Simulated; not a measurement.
**Ni2C: one candidate structure**

Aim: relax Ni2C from this start, cubic Laves (C15) type (Fd-3m, No. 227), and see where it ends.

Computed with an electronic-structure code (DFT PBE, scalar-relativistic, plane waves, PAW, unless a step's input says otherwise).

## Step 1: The starting structure

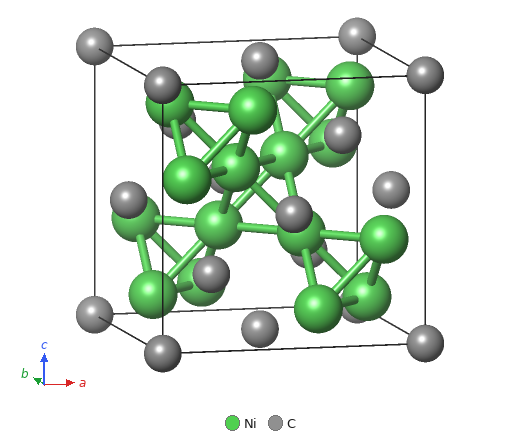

The starting structure, seen slightly off an axis (nickel green, carbon grey). Atoms on the faces are drawn again on the opposite ones. The cell drawn here is the conventional one.

Structure file:

```xyz
6
Lattice="0.0000 3.0096 3.0096 3.0096 0.0000 3.0096 3.0096 3.0096 0.0000" Properties=species:S:1:pos:R:3 pbc="T T T"
Ni    3.7620    3.7620    3.7620
Ni    3.7620    2.2572    2.2572
Ni    2.2572    2.2572    3.7620
Ni    2.2572    3.7620    2.2572
C     0.0000    0.0000    0.0000
C     1.5048    1.5048    1.5048
```

## Step 2: Quick check of gap, pressure and forces

input.yaml reads:

```yaml
crystal:
  lattice:
    - [0.0, 3.0095776021, 3.0095776021]
    - [3.0095776021, 0.0, 3.0095776021]
    - [3.0095776021, 3.0095776021, 0.0]
  atoms:
    - { symbol: Ni, position: [0.625, 0.625, 0.625], spin: 2.0 }
    - { symbol: Ni, position: [0.125, 0.625, 0.625], spin: 2.0 }
    - { symbol: Ni, position: [0.625, 0.625, 0.125], spin: 2.0 }
    - { symbol: Ni, position: [0.625, 0.125, 0.625], spin: 2.0 }
    - { symbol: C, position: [0.0, 0.0, 0.0] }
    - { symbol: C, position: [0.25, 0.25, 0.25] }
basis:
  ecutwfc: 420
kpoints:
  mp_grid: { grid: [6, 6, 6] }
hamiltonian:
  xc: pbe
scf:
  occupations: { method: gaussian, width: 0.1 }
  lower_state_search: "off"
output:
  forces: true
  stress: true
  eigenvalues: true
  populations: true
magnetization:
  spin_polarized: true
```

Launch:

```console
$ dft run input.yaml --threads 1 --pin off --max-ram 2560MiB --backend cpu --events-out ev --progress --plain --runs-dir out
```

What it wrote, cut to the lines that bear on the results:

```text
Warning: RAYON_NUM_THREADS=1 ignored (pool sized by the plan → 1); use --threads N
[...]
Pseudopotentials: kind: paw
Pseudopotential: Ni, paw, valence charge 18, recommended cutoff 420 eV (normal), Ni.paw
Pseudopotential: C, paw, valence charge 4, recommended cutoff 420 eV (normal), C.paw
Functional definition: PBE
[...]
Crystal: 6 atoms, lattice volume = 54.519 Å³
Basis set: ecut = 420 eV, 1067 PW (Γ), exchange–correlation on 60×60×60 points (8 copies of the dense FFT grid, shifted against one another)
Bands: 53, of which v1, the nominal top of the filled ones, is band 40 counted from 1 (39 counted from 0)
Symmetry: 48 space group operations
Space group: Fd-3m (ITA 227), of the structure as read, at distance tolerance 3.8e-5 Å
Magnetic group: BNS 227.128 (UNI 1630), of the structure as read, at distance tolerance 3.8e-5 Å
k-points: 16 of 216
[...]
WARN: the starting moments were not kept: the SCF closed with an absolute magnetisation of 4.4e-6 μB, where they sum to 8 μB in size (4 sites). That is at most 0.1 of that sum. Measured as dr2_m measures the in/out step, that magnetisation stands 3.0e-12 eV from none, at or under the [...]
--- Forces (eV/Å), atoms counted from 1 ---
  atom   1  Ni     0.00000000    -0.00000000    -0.00000000
  atom   2  Ni     0.00000000    -0.00000000     0.00000000
  atom   3  Ni     0.00000000    -0.00000000    -0.00000000
  atom   4  Ni     0.00000000    -0.00000000    -0.00000000
  atom   5  C      0.00000000    -0.00000000    -0.00000000
  atom   6  C      0.00000000    -0.00000000     0.00000000
[...]
--- Stress (GPa, compression-positive) ---
       43.638663       0.000000      -0.000000
        0.000000      43.638663      -0.000000
       -0.000000       0.000000      43.638663
  P = ⅓ Tr σ = 43.6387 GPa (436.387 kbar)
--- Band table (eV; the first three rows and the last of 32) ---
[...]
--- Löwdin populations: 6 sites ---
  site symbol       q [e]    m [muB]
     0     Ni     17.5111     0.0000
     1     Ni     17.5111     0.0000
     2     Ni     17.5111     0.0000
     3     Ni     17.5111     0.0000
     4      C      4.6850    -0.0000
     5      C      4.6850    -0.0000
  spilling = 0.007320 (of n_electrons = 80.000000)
```

Wall time 12 s (1 thread of AMD EPYC 7R43 (Zen 3), shared host); peak memory 0.41 GiB.

Per atom:

```
atom  Löwdin electrons
 Ni1             17.51
 Ni2             17.51
 Ni3             17.51
 Ni4             17.51
  C5              4.69
  C6              4.69
```

The Löwdin counts miss 0.59 of the 80 electrons, which the atomic orbitals do not span, so they are no charges.

From the probe: pressure 43.6 GPa, largest force 0.00 eV/Å, gap on this mesh none (metal). With stress or forces this large, a rough relaxation on a coarse mesh goes ahead of the careful one.

(Part 1 of 3 ends here.)
